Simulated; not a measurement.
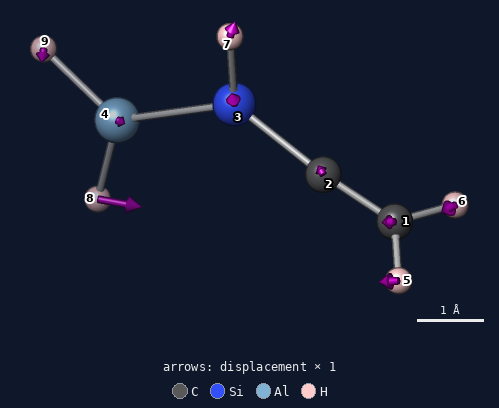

This is a relaxation of C$_{2}$H$_{5}$AlSi. The starting structure is drawn; purple arrows show the displacements, at their true length. The two geometries are superimposed by the best rigid fit.

Style: ball-and-stick. Shown from a free direction.

Method: RKS PBE0-D4/def2-TZVP. Set-up: force threshold 0.005 eV/Å; at most 200 steps.

Atoms of which element are displaced furthest, and by how much?

Hydrogen: up to 0.71 Å, against 0.26 Å for silicon.

Describe the change and its energy.

After 13 accepted moves (15 points after the start) the energy has fallen by 0.204 eV. The largest force component goes from 1.1 to 0.0034 eV/Å. The line search rejected the trial steps at points 2, 11 of the run, counted from 0. The largest move after the best rigid fit is that of H8, 0.71 Å. By element the largest moves are H 0.71 Å, Si 0.26 Å, C 0.25 Å, Al 0.15 Å. Near-neighbour distances that change, for instance: C2–Si3 1.754 → 1.710 Å, Al4–H8 1.564 → 1.583 Å, Al4–H9 1.573 → 1.586 Å, C1–H5 1.085 → 1.089 Å. Among the angles between lasting bonds that change: H8–Al4–H9 107.7° → 122.0°, C2–Si3–Al4 129.5° → 115.2°, Si3–Al4–H8 128.6° → 116.7°.

The PBE0-D4/def2-TZVP relaxation behind this (9 atoms in its input) took 68 s of wall time on 2 threads of Arm Neoverse V1. Command: `dft run in.yaml --threads 2 --pin off --events-out ev --progress --plain --max-ram 4352MiB`. The host was shared, so the time is rough. The program was a development build.
